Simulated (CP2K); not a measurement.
# 2-vinylthiophene: bond lengths and angles

2-vinylthiophene (C₆H₆S), its geometry optimised with PBE in CP2K. Hydrogen atoms carry no label.

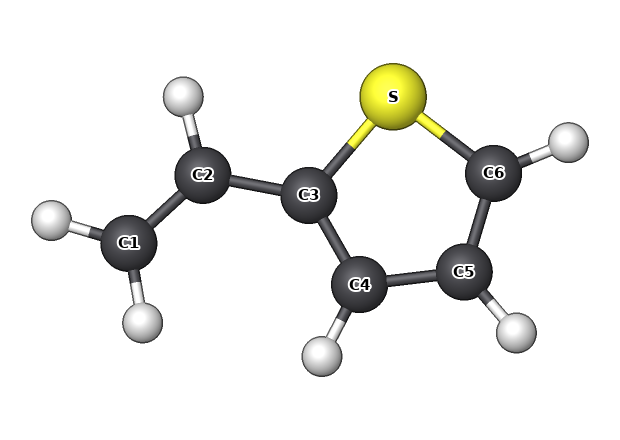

All atoms other than hydrogen lie in one plane, to within 0.01 Å. Among the bonds without hydrogen the shortest is a C–C bond with 1.346 Å, the longest a C–S bond with 1.737 Å. As a rule a carbon–carbon single bond measures about 1.54 Å, a double bond 1.34 Å and a triple bond 1.20 Å, so the lengths tell the bonds apart.

| bond | length (Å) |
| --- | --- |
| C1–C2 | 1.346 |
| C2–C3 | 1.454 |
| C3–C4 | 1.388 |
| C3–S | 1.737 |
| C4–C5 | 1.416 |
| C5–C6 | 1.381 |
| C6–S | 1.712 |

| angle | degrees |
| --- | --- |
| C1–C2–C3 | 126.3 |
| C2–C3–C4 | 130.9 |
| C2–C3–S | 119.3 |
| C4–C3–S | 109.9 |
| C3–C4–C5 | 113.3 |
| C4–C5–C6 | 112.7 |
| C5–C6–S | 111.3 |
| C3–S–C6 | 92.8 |

Run time: 5.4 min on 2 threads of Arm Neoverse V1, shared host (CP2K, relaxation, PBE, C6H6S, 13 atoms, basis TZV2P-MOLOPT).
